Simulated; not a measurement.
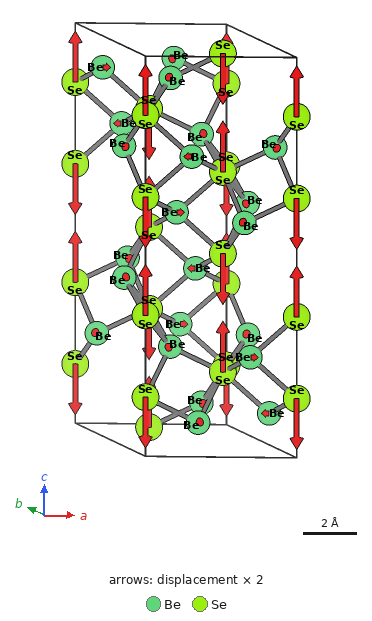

This is a relaxation of a crystal of Be3Se2 (built on the corundum_167 type) (coarse preliminary run). The starting structure is drawn; red arrows show the displacements (the part carried along by the change of the cell is left out), 2 times their true length.

The picture is a ball-and-stick view of the conventional cell (3 times the calculation's cell), seen slightly off an axis. Lengths and directions refer to the drawn axes.

Case: corundum type (R-3c, No. 167).

These are results of DFT PBE, scalar-relativistic, plane waves, PAW, not measurements.

Input file:
```yaml
crystal:
  lattice:
    - [2.893266823, 1.6704283791, 5.2661801015]
    - [-2.893266823, 1.6704283791, 5.2661801015]
    - [0.0, -3.3408567582, 5.2661801015]
  atoms:
    - { symbol: Be, position: [0.05625, 0.44375, 0.75] }
    - { symbol: Be, position: [0.75, 0.05625, 0.44375] }
    - { symbol: Be, position: [0.44375, 0.75, 0.05625] }
    - { symbol: Be, position: [0.94375, 0.55625, 0.25] }
    - { symbol: Be, position: [0.25, 0.94375, 0.55625] }
    - { symbol: Be, position: [0.55625, 0.25, 0.94375] }
    - { symbol: Se, position: [0.85218, 0.85218, 0.85218] }
    - { symbol: Se, position: [0.64782, 0.64782, 0.64782] }
    - { symbol: Se, position: [0.14782, 0.14782, 0.14782] }
    - { symbol: Se, position: [0.35218, 0.35218, 0.35218] }
basis:
  ecutwfc: 420
kpoints:
  mp_grid: { grid: [6, 6, 6] }
hamiltonian:
  xc: pbe
scf:
  occupations: { method: gaussian, width: 0.1 }
  lower_state_search: "off"
output:
  forces: true
  stress: true
  eigenvalues: true
relax:
  adjacent_minimum: "off"
  f_tol: 0.04
  max_steps: 70
  cell: { stress_tol: 0.4 }
```

Launched with:
```bash
dft run input.yaml --threads 1 --pin off --max-ram 2560MiB --backend cpu --events-out ev --progress --plain --runs-dir out
```

**Describe the change and its energy.**

Over 31 accepted moves (35 points after the start) the energy falls by 614 meV per atom. Largest force component: 1.1 eV/Å at the start, 0.0055 eV/Å at the end. The pressure goes from 3.93 to 0.09 GPa. At 4 points the geometry stayed and the basis and grid were re-selected for the new cell (energy shift of 13.2 meV per atom at most each time). The largest moves relative to the cell, 1.02 Å, are those of Se7, Se8, Se9 and Se10. Se9 goes along −c. By element the largest moves are Se 1.02 Å, Be 0.16 Å. The volume changes by +48.0 %, with a = b 5.787 → 4.591 Å (−20.7 %), c 15.799 → 37.138 Å (+135.1 %). Near-neighbour distances that change, for instance: Se7–Se8 3.229 → 9.631 Å, Be1–Se7 2.397 → 4.974 Å, Be1–Se10 2.255 → 2.180 Å. Near contacts open: Be1–Se7 (2.40 → 4.97 Å), Be1–Se8 (2.40 → 4.97 Å), Be2–Se7 (2.40 → 4.97 Å), Be2–Se8 (2.40 → 4.97 Å). Bond angles that change, for instance: Be1–Se10–Be2 101.2° → 84.5°. The space group stays R-3c (No. 167).

Time and hardware: the PBE cell relaxation behind this (10 atoms in its input) took 5.7 min on one thread of Intel Xeon 6975P-C (Granite Rapids), with a peak memory of 1.1 GiB. The host was shared, so the time is rough. The program was a development build.
